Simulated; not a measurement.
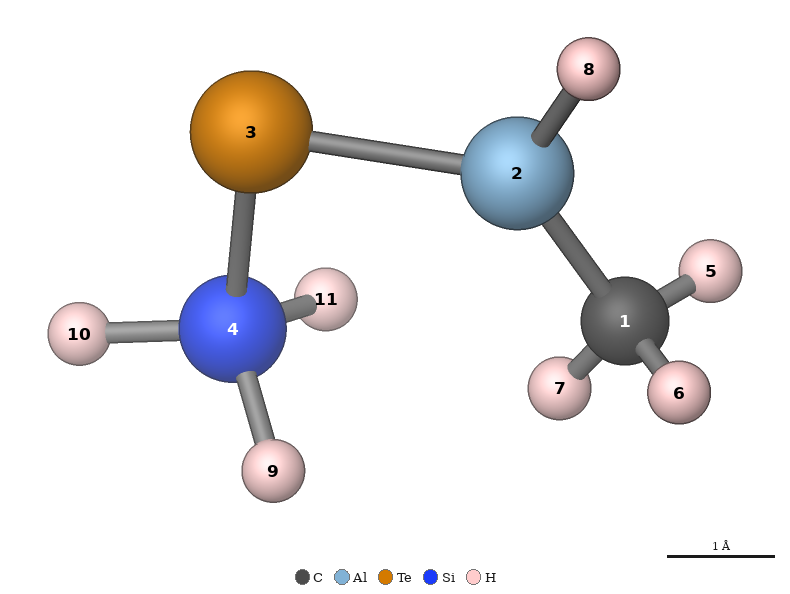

Orthographic view. Atoms fade into the background with distance from the viewer. The geometry was computed by an optimisation with PBE-D4/def2-SVP. No frequency run is at hand to confirm it as a minimum.

Give the geometry as a Z-matrix, atoms in numerical order, with these reference atoms: 2 to 1; 3 to 2, 1; 4 to 3, 2, 1; 5 to 1, 2, 3; 6 to 1, 5, 2; 7 to 1, 6, 5; 8 to 2, 1, 7; 9 to 4, 3, 2; 10 to 4, 9, 7; 11 to 4, 10, 9.

```
C  
Al   1   1.964
Te   2   2.551   1   122.6
Si   3   2.527   2    93.3   1     0.0
H    1   1.112   2   110.0   3   118.3
H    1   1.111   5   106.6   2  -119.1
H    1   1.108   6   107.9   5   115.5
H    2   1.600   1   123.0   7   176.9
H    4   1.505   3   111.4   2    60.3
H    4   1.503   9   109.1   7   166.7
H    4   1.504  10   109.1   9   118.8
```

Time and hardware: the calculation behind this (11 atoms in its input) needed 47 s (wall time) on 4 threads of Arm Neoverse V1. The host was shared, so the time is rough. The program was a development build.
